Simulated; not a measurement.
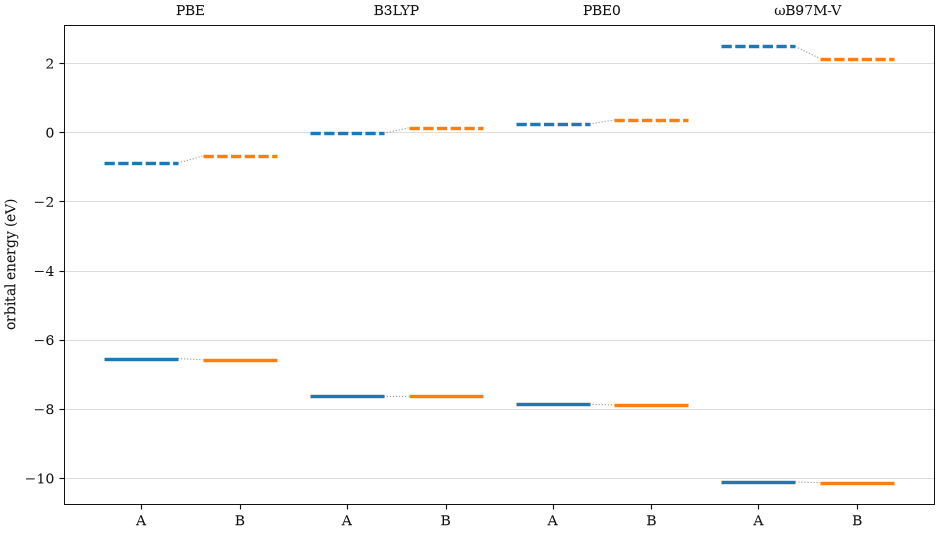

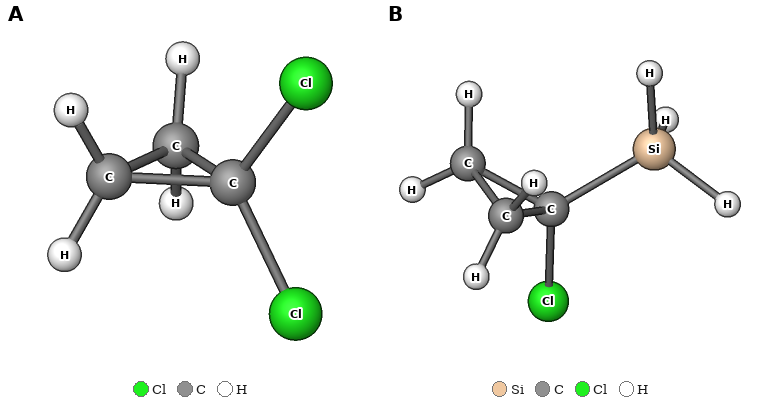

One change: A, C₃H₄Cl₂ (SMILES ClC1(Cl)CC1), becomes B, C₃H₇ClSi (SMILES [SiH3]C1(Cl)CC1). Cl on C is replaced by SiH₃. HOMO (solid) and LUMO (dashed) computed in def2-TZVPP at PBE0-D4/def2-TZVP geometries, both minima by their frequencies, gas phase. Empty levels above zero depend strongly on the basis.

### What does the change do to HOMO and LUMO?

PBE: the HOMO falls by 0.03 eV, the LUMO rises by 0.20 eV, and the separation goes from 5.66 to 5.89 eV. B3LYP: the HOMO hardly moves, the LUMO rises by 0.15 eV, and the separation goes from 7.61 to 7.77 eV. PBE0: the HOMO hardly moves, the LUMO rises by 0.11 eV, and the separation goes from 8.12 to 8.24 eV. ωB97M-V: the HOMO falls by 0.02 eV, the LUMO falls by 0.35 eV, and the separation goes from 12.60 to 12.26 eV.

### Do the functionals agree on the effect?

Not on every direction; the HOMO shift lies between −0.03 and 0.00 eV and the LUMO shift between −0.35 and 0.20 eV, while the separations themselves differ by up to 6.9 eV between functionals.
